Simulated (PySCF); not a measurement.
**C$_{2}$H$_{8}$BrPSi$_{2}$: one change and its effect**

System: C$_{2}$H$_{8}$BrPSi$_{2}$.
Method of run A: TDDFT PBE0/def2-SVP, vertical, gas phase, core orbitals frozen in the response (PySCF 2.14.0).

The geometry comes from this level: PBE0-D3(BJ)/def2-SVP. Text and figures count atoms from 1; the logs count them from 0 in places.

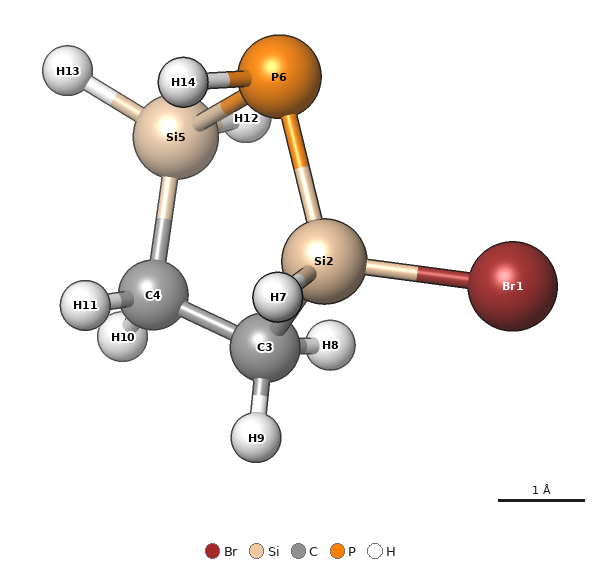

**Figure 1.** The structure as given in the input (ball-and-stick view, seen at a tilt; atoms are numbered from 1 in the order of the input). Bond lengths as drawn: Br–Si 2.23 Å, C–C 1.53 Å, C–H 1.10 Å, C–Si 1.89 to 1.90 Å, H–P 1.43 Å, H–Si 1.49 to 1.50 Å and P–Si 2.27 to 2.28 Å.

**The input, run A**
```
{"job": {"kind": "uv", "xc": "PBE0", "basis": "def2-SVP"}, "charge": 0, "multiplicity": 1}
Br     3.912471    -2.657543    -0.568738
Si     2.141005    -1.688042     0.384298
C      0.562115    -2.427449    -0.352570
C     -0.596064    -1.429997    -0.232159
Si    -0.018050     0.253345    -0.890347
P      2.083425     0.539717    -0.056858
H      2.260589    -1.917189     1.853814
H      0.783212    -2.639884    -1.413470
H      0.340086    -3.399546     0.118561
H     -1.494066    -1.780300    -0.768653
H     -0.893321    -1.298087     0.823194
H      0.084710     0.209546    -2.381195
H     -0.903785     1.387628    -0.490430
H      1.593911     0.829312     1.257378
```

The first line tells a small driver script what to run in PySCF; the rest is the geometry in Å.

Hardware: 1 CPU thread, shared host.

**Output (run A)**
```
coarse grid: 56704 points
cycle   1  E = -3574.1428642359  dE = -7.223e-01  |g| = 3.416e-01  |ddm| = 3.698e+00
cycle   2  E = -3574.1350215752  dE =  7.843e-03  |g| = 3.797e-01  |ddm| = 8.930e-01
cycle   3  E = -3574.1765138882  dE = -4.149e-02  |g| = 4.211e-02  |ddm| = 4.795e-01
cycle   4  E = -3574.1769133856  dE = -3.995e-04  |g| = 1.535e-02  |ddm| = 7.662e-02
cycle   5  E = -3574.1769919854  dE = -7.860e-05  |g| = 5.129e-03  |ddm| = 3.331e-02
cycle   6  E = -3574.1769992552  dE = -7.270e-06  |g| = 1.047e-03  |ddm| = 7.851e-03
final grid: 114248 points
cycle   7  E = -3574.1769653696  dE =  2.086e-07  |g| = 1.364e-03  |ddm| = 4.085e-03
cycle   8  E = -3574.1769648456  dE =  5.240e-07  |g| = 1.871e-03  |ddm| = 4.521e-03
cycle   9  E = -3574.1769659879  dE = -1.142e-06  |g| = 9.498e-05  |ddm| = 2.615e-03
cycle  10  E = -3574.1769659908  dE = -2.872e-09  |g| = 1.096e-05  |ddm| = 1.503e-04
cycle  11  E = -3574.1769659909  dE = -4.547e-11  |g| = 3.552e-06  |ddm| = 1.836e-05
converged SCF energy = -3574.1769659909

Static polarisability (au): isotropic 106.594, principal 89.515 99.796 130.471

Singlet excitations
state   eV       nm        f      main configurations
  1   5.9477    208.5   0.00241   H->L 0.95
  2   6.3336    195.8   0.00076   H->L+1 0.84, H-1->L 0.09
  3   6.5751    188.6   0.03295   H-1->L 0.75, H->L+2 0.09, H->L+1 0.09
  4   6.6410    186.7   0.00447   H-1->L+1 0.89
  5   6.7083    184.8   0.01243   H-2->L 0.48, H-2->L+1 0.45
  6   6.9156    179.3   0.00532   H-2->L+1 0.48, H-2->L 0.45
  7   7.1793    172.7   0.03192   H->L+2 0.54, H->L+3 0.27
  8   7.2737    170.5   0.06176   H->L+3 0.61, H->L+2 0.18
  9   7.5577    164.1   0.00418   H-3->L 0.43, H->L+4 0.28, H-1->L+2 0.13
 10   7.6021    163.1   0.02781   H-3->L 0.39, H-1->L+2 0.23, H->L+4 0.15

Triplet excitations (Tamm-Dancoff, eV): 5.4311 5.8974 5.9269 6.1600
```

For run B the input was changed thus:
```diff
-"basis": "def2-SVP"
+"basis": "6-31G*"
```

How does run B compare with run A?

The total energy of run B is 182.0 kcal/mol lower, which measures the change of settings and not a stability. The dipole moment goes from 2.92 to 3.32 D. The lowest excitation goes from 5.95 to 6.00 eV. The strongest computed line goes from 7.27 to 7.17 eV (the strongest in each run, whichever transition that is). The number of SCF iterations is the same. The basis functions go from 154 to 130.

**Output (run B)**
```
coarse grid: 56704 points
cycle   1  E = -3574.4276660723  dE = -6.568e-01  |g| = 3.631e-01  |ddm| = 3.413e+00
cycle   2  E = -3574.4194327911  dE =  8.233e-03  |g| = 4.027e-01  |ddm| = 9.396e-01
cycle   3  E = -3574.4665698823  dE = -4.714e-02  |g| = 4.271e-02  |ddm| = 5.029e-01
cycle   4  E = -3574.4669759174  dE = -4.060e-04  |g| = 1.549e-02  |ddm| = 7.847e-02
cycle   5  E = -3574.4670582699  dE = -8.235e-05  |g| = 5.563e-03  |ddm| = 3.363e-02
cycle   6  E = -3574.4670663901  dE = -8.120e-06  |g| = 9.205e-04  |ddm| = 8.158e-03
final grid: 114248 points
cycle   7  E = -3574.4670661325  dE =  9.789e-08  |g| = 1.128e-03  |ddm| = 3.434e-03
cycle   8  E = -3574.4670658462  dE =  2.863e-07  |g| = 1.465e-03  |ddm| = 3.894e-03
cycle   9  E = -3574.4670665739  dE = -7.277e-07  |g| = 8.989e-05  |ddm| = 2.199e-03
cycle  10  E = -3574.4670665763  dE = -2.407e-09  |g| = 9.315e-06  |ddm| = 1.336e-04
cycle  11  E = -3574.4670665764  dE = -2.547e-11  |g| = 3.730e-06  |ddm| = 1.736e-05
converged SCF energy = -3574.4670665764

Static polarisability (au): isotropic 105.219, principal 86.086 99.872 129.699

Singlet excitations
state   eV       nm        f      main configurations
  1   5.9990    206.7   0.00618   H->L 0.93
  2   6.2958    196.9   0.00252   H->L+1 0.73, H-1->L 0.18
  3   6.4929    191.0   0.02866   H-1->L 0.65, H->L+1 0.12
  4   6.5998    187.9   0.01601   H-2->L 0.81, H-2->L+1 0.08
  5   6.7039    184.9   0.00486   H-1->L+1 0.57, H->L+2 0.34
  6   7.0398    176.1   0.06729   H->L+3 0.50, H->L+2 0.23, H-1->L+1 0.19
  7   7.0851    175.0   0.00974   H-2->L+1 0.78, H-2->L 0.11
  8   7.1661    173.0   0.15322   H->L+3 0.39, H->L+2 0.19, H-1->L+1 0.15
  9   7.4047    167.4   0.01497   H-1->L+2 0.64, H->L+4 0.21
 10   7.4983    165.3   0.01368   H-3->L 0.52, H-2->L+2 0.30

Triplet excitations (Tamm-Dancoff, eV): 5.4441 5.7594 5.8571 6.0774
```

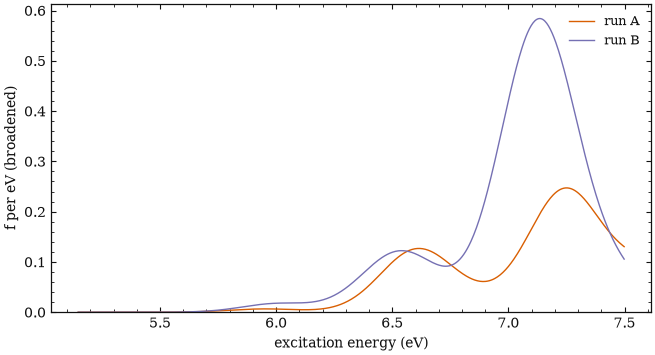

**Figure 2.** Absorption of the two runs from their computed states, each broadened by a Gaussian of 0.35 eV full width; the range ends where the shorter list of states ends.

**The two runs side by side**

| quantity | run A | run B |
| --- | --- | --- |
| outcome | converged | converged |
| total energy (hartree) | −3574.176966 | −3574.467067 |
| HOMO (eV) | −7.52 | −7.47 |
| LUMO (eV) | −0.21 | −0.23 |
| dipole moment (D) | 2.92 | 3.32 |
| lowest excitation (eV) | 5.95 | 6.00 |
| SCF iterations | 11 | 11 |
| strongest computed line (eV) | 7.27 | 7.17 |
| basis functions | 154 | 130 |
| wall time (shared host) | 26 s | 20 s |

For both runs: Spin–orbit coupling is left out, which matters for the heavy atoms.
